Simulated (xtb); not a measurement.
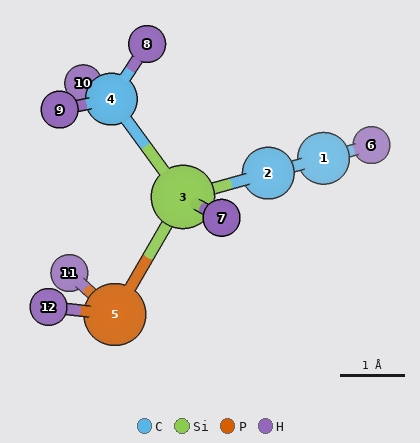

Fig. 1: The structure as given in the input (ball-and-stick view, seen at a tilt; atoms are numbered from 1 in the order of the input). Bond lengths as drawn: C–C 1.20 Å, C–H 1.05 to 1.09 Å, C–Si 1.85 to 1.91 Å, H–P 1.38 Å, H–Si 1.47 Å and P–Si 2.26 Å.

**Run report: C3H7PSi, geometry relaxation (part 1 of 5)**

- system: C3H7PSi, SMILES C#C[SiH](C)P
- method: GFN2-xTB (xtb 6.7.1)

The geometry comes from this level: GFN2-xTB.

Input (start.xyz)
```
12
start
C     -2.473090     1.117630     1.001790
C     -1.335080     0.813230     0.760930
Si     0.419560     0.355780     0.377460
C      0.511290    -1.542950     0.211050
P      0.992700     1.460510    -1.505120
H     -3.472600     1.377770     1.204900
H      1.294210     0.838090     1.458750
H      0.207600    -2.028670     1.133020
H      1.521470    -1.870120    -0.020260
H     -0.142060    -1.900370    -0.580910
H      0.303360     0.621280    -2.362090
H      2.172630     0.757830    -1.679530
```

Run on 1 thread of Intel Xeon (Sapphire Rapids), 128 GiB of memory available, shared host.

Launch command:
```bash
xtb --gfn2 --ohess vtight --chrg 0 -- start.xyz | tee start.out
```

The program's output
```
* xtb version 6.7.1
   ID    Z sym.   atoms
    1    6 C      1, 2, 4
    2   14 Si     3
    3   15 P      5
    4    1 H      6-12

           -------------------------------------------------
          |                Calculation Setup                |
           -------------------------------------------------

          program call               : xtb --gfn2 --ohess vtight --chrg 0 -- start.xyz
          coordinate file            : start.xyz
          omp threads                :                     1

           -------------------------------------------------
          |                 G F N 2 - x T B                 |
           -------------------------------------------------

      * Hamiltonian:
        H0-scaling (s, p, d)           1.850000    2.230000    2.230000
        zeta-weighting                 0.500000
      * Dispersion:
        s8                             2.700000
        a1                             0.520000
        a2                             5.000000
        s9                             5.000000
      * Repulsion:
        kExp                           1.500000    1.000000
        rExp                           1.000000
      * Coulomb:
        alpha                          2.000000
        third order                    shell-resolved
        anisotropic                    true
        a3                             3.000000
        a5                             4.000000
        cn-shift                       1.200000
        cn-exp                         4.000000
        max-rad                        5.000000

          ...................................................
          :                      SETUP                      :
          :.................................................:
          :  # basis functions                  39          :
          :  # atomic orbitals                  37          :
          :  # shells                           19          :
          :  # electrons                        28          :
          :  max. iterations                   250          :
          :  Hamiltonian                  GFN2-xTB          :
          :  restarted?                      false          :
          :  GBSA solvation                  false          :
          :  PC potential                    false          :
          :  electronic temp.          300.0000000     K    :
          :  accuracy                    1.0000000          :
          :  -> integral cutoff          0.2500000E+02      :
          :  -> integral neglect         0.1000000E-07      :
          :  -> SCF convergence          0.1000000E-05 Eh   :
          :  -> wf. convergence          0.1000000E-03 e    :
          :  Broyden damping             0.4000000          :
          :  net charge                          0          :
          :  unpaired electrons                  0          :
          ...................................................

 iter      E             dE          RMSdq      gap      omega  full diag
   1    -14.3135721 -0.143136E+02  0.771E+00    4.49       0.0  T
   2    -14.3799383 -0.663662E-01  0.407E+00    4.35       1.0  T
   3    -14.3721230  0.781529E-02  0.230E+00    4.26       1.0  T
   4    -14.3854940 -0.133710E-01  0.866E-01    4.19       1.0  T
   5    -14.3892690 -0.377506E-02  0.594E-01    4.21       1.0  T
   6    -14.3921041 -0.283504E-02  0.298E-01    4.26       1.0  T
   7    -14.3921848 -0.807096E-04  0.177E-01    4.24       1.0  T
   8    -14.3922137 -0.288859E-04  0.510E-02    4.23       1.0  T
   9    -14.3922161 -0.243876E-05  0.264E-02    4.24       1.1  T
  10    -14.3922159  0.221347E-06  0.134E-02    4.23       2.1  T
  11    -14.3922163 -0.424125E-06  0.422E-03    4.23       6.8  T
  12    -14.3922163 -0.293707E-08  0.191E-03    4.23      15.1  T
  13    -14.3922163 -0.241587E-08  0.589E-04    4.23      49.0  T
  14    -14.3922163 -0.102717E-08  0.116E-04    4.23     248.5  T

   *** convergence criteria satisfied after 14 iterations ***

         #    Occupation            Energy/Eh            Energy/eV
      -------------------------------------------------------------
         1        2.0000           -0.7402558             -20.1434
       ...           ...                  ...                  ...
         8        2.0000           -0.4601599             -12.5216
         9        2.0000           -0.4379438             -11.9171
        10        2.0000           -0.4364106             -11.8753
        11        2.0000           -0.4275903             -11.6353
        12        2.0000           -0.4239136             -11.5353
        13        2.0000           -0.4143964             -11.2763
        14        2.0000           -0.3755671             -10.2197 (HOMO)
        15                         -0.2199888              -5.9862 (LUMO)
        16                         -0.2121943              -5.7741
        17                         -0.1993145              -5.4236
        18                         -0.1768313              -4.8118
        19                         -0.1607400              -4.3740
       ...                                ...                  ...
        37                          1.3723742              37.3442
      -------------------------------------------------------------
                  HL-Gap            0.1555783 Eh            4.2335 eV
             Fermi-level           -0.2977780 Eh           -8.1030 eV

 SCC (total)                   0 d,  0 h,  0 min,  0.008 sec
 SCC setup                      ...        0 min,  0.000 sec (  1.039%)
 Dispersion                     ...        0 min,  0.000 sec (  0.664%)
 classical contributions        ...        0 min,  0.000 sec (  0.525%)
 integral evaluation            ...        0 min,  0.001 sec ( 15.091%)
 iterations                     ...        0 min,  0.004 sec ( 53.514%)
 molecular gradient             ...        0 min,  0.002 sec ( 28.133%)
 printout                       ...        0 min,  0.000 sec (  0.927%)

         :::::::::::::::::::::::::::::::::::::::::::::::::::::
         ::                     SUMMARY                     ::
         :::::::::::::::::::::::::::::::::::::::::::::::::::::
         :: total energy             -14.145111143468 Eh    ::
         :: gradient norm              0.000992716842 Eh/a0 ::
         :: HOMO-LUMO gap              4.233499956449 eV    ::
         ::.................................................::
         :: SCC energy               -14.392194044114 Eh    ::
         :: -> isotropic ES            0.018976220301 Eh    ::
         :: -> anisotropic ES         -0.001490999564 Eh    ::
         :: -> anisotropic XC          0.013247246200 Eh    ::
         :: -> dispersion             -0.008052905689 Eh    ::
         :: repulsion energy           0.247082900645 Eh    ::
         :: add. restraining           0.000000000000 Eh    ::
         :: total charge               0.000000000000 e     ::
         :::::::::::::::::::::::::::::::::::::::::::::::::::::

      -----------------------------------------------------------
     |                   =====================                   |
     |                        A N C O P T                        |
     |                   =====================                   |
     |               Approximate Normal Coordinate               |
     |                Rational Function Optimizer                |
      -----------------------------------------------------------
      -----------------------------------------------------------
     |                   =====================                   |
     |                        A N C O P T                        |
     |                   =====================                   |
     |               Approximate Normal Coordinate               |
     |                Rational Function Optimizer                |
      -----------------------------------------------------------

          ...................................................
          :                      SETUP                      :
          :.................................................:
          :   optimization level         verytight          :
          :   max. optcycles                   240          :
          :   ANC micro-cycles                  20          :
          :   degrees of freedom                30          :
          :.................................................:
          :   RF solver                   davidson          :
          :   write xtbopt.log                true          :
          :   linear?                        false          :
          :   energy convergence         0.1000000E-06 Eh   :
          :   grad. convergence          0.2000000E-03 Eh/α :
          :   maxmium RF displ.          1.0000000          :
          :   Hlow (freq-cutoff)         0.1000000E-01      :
          :   Hmax (freq-cutoff)         5.0000000          :
          :   S6 in model hess.         20.0000000          :
          ...................................................

generating ANC from exact Hessian ...
Using Lindh-Hessian (1995)
 Shifting diagonal of input Hessian by    1.0232696390191467E-002
 Lowest  eigenvalues of input Hessian
    0.010000    0.000000    0.000000    0.000000    0.000000    0.000000
    0.000000    0.010429    0.010579    0.011356    0.011688    0.012895
    0.013781    0.014793    0.018216    0.021587    0.029985    0.045979
 Highest eigenvalues
    0.697557    0.825448    0.921712    1.085222    1.088254    2.398069

........................................................................
.............................. CYCLE    1 ..............................
........................................................................

 iter      E             dE          RMSdq      gap      omega  full diag
   1    -14.3922163 -0.143922E+02  0.703E-05    4.23       0.0  T
   2    -14.3922163 -0.305000E-11  0.366E-05    4.23     788.4  T
   3    -14.3922163  0.156675E-11  0.351E-05    4.23     822.0  T
     SCC iter.                  ...        0 min,  0.001 sec
     gradient                   ...        0 min,  0.002 sec
 * total energy  :   -14.1451111 Eh     change       -0.4817480E-11 Eh
   gradient norm :     0.0009882 Eh/α   predicted     0.0000000E+00 (-100.00%)
   displ. norm   :     0.0297031 α      lambda       -0.8190860E-05
   maximum displ.:     0.0182693 α      in ANC's #9, #5, #6, ...

........................................................................
.............................. CYCLE    2 ..............................
........................................................................

 iter      E             dE          RMSdq      gap      omega  full diag
   1    -14.3920297 -0.143920E+02  0.552E-02    4.23       0.0  T
   2    -14.3920299 -0.225143E-06  0.339E-02    4.22       1.0  T
   3    -14.3920290  0.891647E-06  0.120E-02    4.22       2.4  T
   4    -14.3920298 -0.748616E-06  0.615E-03    4.22       4.7  T
   5    -14.3920300 -0.231049E-06  0.293E-03    4.22       9.8  T
   6    -14.3920300 -0.177758E-07  0.203E-03    4.22      14.2  T
   7    -14.3920300 -0.440777E-08  0.562E-04    4.22      51.4  T
   8    -14.3920300 -0.598851E-09  0.292E-04    4.22      98.7  T
     SCC iter.                  ...        0 min,  0.002 sec
     gradient                   ...        0 min,  0.002 sec
 * total energy  :   -14.1451110 Eh     change        0.1624117E-06 Eh
   gradient norm :     0.0009926 Eh/α   predicted    -0.4095824E-05 (*******%)
   displ. norm   :     0.0227786 α      lambda       -0.8018229E-05
   maximum displ.:     0.0160016 α      in ANC's #2, #6, #4, ...

........................................................................
.............................. CYCLE    3 ..............................
........................................................................

 iter      E             dE          RMSdq      gap      omega  full diag
   1    -14.3918873 -0.143919E+02  0.339E-02    4.23       0.0  T
   2    -14.3918874 -0.101373E-06  0.204E-02    4.23       1.4  T
   3    -14.3918873  0.942973E-07  0.504E-03    4.23       5.7  T
   4    -14.3918872  0.583403E-07  0.425E-03    4.23       6.8  T
   5    -14.3918874 -0.177168E-06  0.166E-03    4.23      17.4  T
   6    -14.3918874  0.454953E-09  0.820E-04    4.23      35.2  T
   7    -14.3918874 -0.301648E-08  0.175E-04    4.23     164.9  T
     SCC iter.                  ...        0 min,  0.002 sec
     gradient                   ...        0 min,  0.002 sec
 * total energy  :   -14.1451170 Eh     change       -0.6036864E-05 Eh
   gradient norm :     0.0006947 Eh/α   predicted    -0.4008179E-05 ( -33.60%)
   displ. norm   :     0.0277146 α      lambda       -0.5240228E-05
   maximum displ.:     0.0167733 α      in ANC's #6, #3, #5, ...

........................................................................
.............................. CYCLE    4 ..............................
........................................................................

 iter      E             dE          RMSdq      gap      omega  full diag
   1    -14.3919630 -0.143920E+02  0.500E-02    4.23       0.0  T
   2    -14.3919631 -0.109761E-06  0.311E-02    4.23       1.0  T
   3    -14.3919627  0.393350E-06  0.809E-03    4.23       3.6  T
   4    -14.3919629 -0.213594E-06  0.564E-03    4.23       5.1  T
   5    -14.3919631 -0.228483E-06  0.254E-03    4.23      11.4  T
   6    -14.3919632 -0.153343E-07  0.127E-03    4.23      22.7  T
   7    -14.3919632 -0.178895E-08  0.327E-04    4.23      88.3  T
   8    -14.3919632 -0.575380E-10  0.198E-04    4.23     145.9  T
     SCC iter.                  ...        0 min,  0.002 sec
     gradient                   ...        0 min,  0.002 sec
 * total energy  :   -14.1451149 Eh     change        0.2104433E-05 Eh
   gradient norm :     0.0009045 Eh/α   predicted    -0.2621091E-05 (-224.55%)
   displ. norm   :     0.0199563 α      lambda       -0.7556821E-05
   maximum displ.:     0.0129762 α      in ANC's #2, #6, #7, ...

........................................................................
.............................. CYCLE    5 ..............................
........................................................................
```

Cost: the xtb run behind this (12 atoms in its input) needed 0.58 s (wall time) on one thread of Intel Xeon Platinum 8488C (Sapphire Rapids). The machine was shared, so the time is rough.
